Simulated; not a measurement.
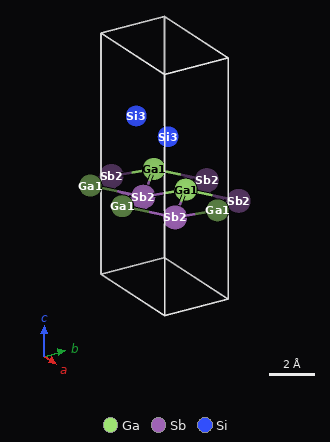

The structure (ball-and-stick view of the 2 × 1 repeat of the cell, with the vacuum cut short, seen slightly off an axis; neighbours outside the cell are drawn fainter; atoms are numbered from 1 in the order of the input). An atom can appear more than once, as a periodic image.

## Run report: GaSbSi, single-point calculation (part 1 of 3)

The run: single-point calculation of GaSbSi (slab, 3 atoms in the cell). Method and program: DFT PBE+D3(BJ), scalar-relativistic, plane waves, PAW, PAW set soft_1, spin-polarised.

Figures and captions count atoms from 1; the log counts them from 0 in places.

**Input file**
```yaml
crystal:
  lattice:
    - [4.3491655765, 0.0, 0.0]
    - [-2.1745827882, 3.7664878745, 0.0]
    - [0.0, 0.0, 17.7051451955]
  atoms:
    - { symbol: Ga, position: [0.3333333333, 0.6666666667, 0.2657501615] }
    - { symbol: Sb, position: [0.6666666667, 0.3333333333, 0.2259230272] }
    - { symbol: Si, position: [0.8888888889, 0.1111111111, 0.4572199271], spin: 2.0 }
basis:
  ecutwfc: 420
kpoints:
  mp_grid: { grid: [6, 6, 1] }
hamiltonian:
  xc: pbe
  pseudopotentials: { kind: paw, paw: { folder: soft_1 } }
  dispersion: d3bj
scf:
  occupations: { method: gaussian, width: 0.05 }
output:
  forces: true
  eigenvalues: true
  populations: true
  write_density: true
  write_potential: true
  elf: true
  volumetric_format: npy
magnetization:
  spin_polarized: true
efield:
  axis: 3
  dipole_correction: true
  ramp_width: 0.04
```

Run on 1 thread of Arm Neoverse V2, 24 GiB of memory available, shared host.

Run as:
```bash
dft run input.yaml --threads 1 --pin off --max-ram 3072MiB --backend cpu --events-out ev --progress --plain --runs-dir out
```

**What the program printed**
```
Engine: dft, aarch64-unknown-linux-gnu
Pseudopotentials: kind: paw
Pseudopotential: Ga, paw, valence charge 13, recommended cutoff 420 eV (normal), [file]
Pseudopotential: Sb, paw, valence charge 15, recommended cutoff 420 eV (normal), [file]
Pseudopotential: Si, paw, valence charge 4, recommended cutoff 420 eV (normal), [file]
Functional definition: PBE
  parameter kappa = 0.804
  parameter beta = 0.06672455060314922
  exchange = pbe_x(kappa = kappa, mu = beta*pi^2/3)
  correlation = pbe_c(beta = beta)
Crystal: 3 atoms, lattice volume = 290.029 Å³
Basis set: ecut = 420 eV, 5705 PW (Γ), exchange–correlation on 60×60×240 points (8 copies of the dense FFT grid, shifted against one another)
Bands: 21, of which v1, the nominal top of the filled ones, is band 16 counted from 1 (15 counted from 0)
Symmetry: 2 space group operations
k-points: 13 of 36 (time reversal used)
Non-local potential: Ga, projectors of the file, l = 0: 2, l = 1: 2, l = 2: 3, l = 3: 1
Non-local potential: Sb, projectors of the file, l = 0: 2, l = 1: 2, l = 2: 2, l = 3: 1
Non-local potential: Si, projectors of the file, l = 0: 2, l = 1: 2, l = 2: 1
PAW form: soft (Blöchl's): semilocal exchange-correlation on the pseudo side does not see the compensation charge
PAW one-centre angular grid: Ga, 590 points (default); XC on 64 Gauss nodes
PAW one-centre angular grid: Sb, 590 points (default); XC on 64 Gauss nodes
PAW one-centre angular grid: Si, 110 points (default); XC on 64 Gauss nodes
Starting moments: Σ|m| = 2 μB on 1 of 3 sites
Initial wavefunctions: pseudopotential atomic-orbital guess
Functional: x = pbe(κ = 0.804, μ = 0.2195149727645171), c = pbe(β = 0.06672455060314922)
```

Run time: the PBE+D3(BJ) single point behind this (3 atoms in its input) took 37 s (wall time) on one thread of Arm Neoverse V2. The machine was shared, and the program was a development build.
